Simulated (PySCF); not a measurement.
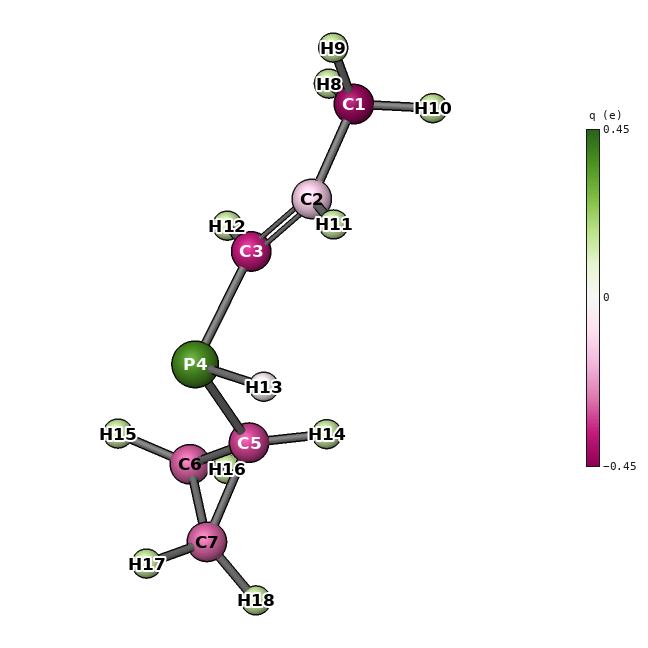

Atoms are coloured by their IAO charges. The geometry was computed by an optimisation with GFN2-xTB. No frequency run is at hand to confirm it as a minimum. Level of theory: PBE0/pcSseg-1, gas phase (PySCF 2.14.0).

List the IAO charges.

```csv
atom,value (e)
C1,−0.42
C2,−0.13
C3,−0.36
P4,0.37
C5,−0.32
C6,−0.29
C7,−0.29
H8,0.15
H9,0.15
H10,0.15
H11,0.14
H12,0.15
H13,−0.04
H14,0.15
H15,0.15
H16,0.15
H17,0.15
H18,0.15
```

The geometry is semi-empirical. Around P such bond lengths and angles can be off by a tenth of an ångström or more and by several degrees, and values that hang on the shape move with them.

Cost: the PBE0/pcSseg-1 NMR shielding run behind this (18 atoms in its input) took 24 s (wall time) on one thread of Arm Neoverse V1, with a peak memory of 0.81 GiB. The host was shared with other jobs, which can slow a run.
